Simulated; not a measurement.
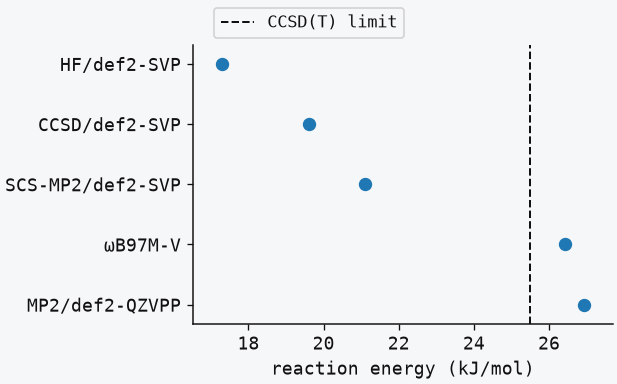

Electronic reaction energy of GeH₄SeSO ([OH][GeH]([SH])[SeH]) + BNH₄O (NBO) → BNH₄SeO (NB(O)[SeH]) + GeH₄SO ([OH][GeH2][SH]) (SMILES in brackets) at several levels (functionals in def2-TZVPP unless a basis is named), isolated molecules at PBE0-D4 triple-zeta geometries, minima by their frequencies, no zero-point or thermal terms. The line is frozen-core CCSD(T) at the basis limit (MP2 extrapolated from triple and quadruple zeta, plus CCSD(T) less MP2 in a smaller set). The distance of HF/def2-SVP, CCSD/def2-SVP, SCS-MP2/def2-SVP and MP2/def2-QZVPP to the limit includes basis error.

Question: What range do the values span, the line included?

Answer: From 17.3 kJ/mol (HF/def2-SVP) to 26.9 kJ/mol (MP2/def2-QZVPP).

Question: Give the values.

Answer:
```
           level  kJ/mol  less CCSD(T) limit
     HF/def2-SVP    17.3                −8.2
   CCSD/def2-SVP    19.6                −5.9
SCS-MP2/def2-SVP    21.1                −4.4
         ωB97M-V    26.4                 0.9
  MP2/def2-QZVPP    26.9                 1.4
   CCSD(T) limit    25.5                 0.0
```

Known limits of this run: no scalar relativity up to krypton; outer-core shells are correlated without core-valence functions, which makes the correlated values less sure.
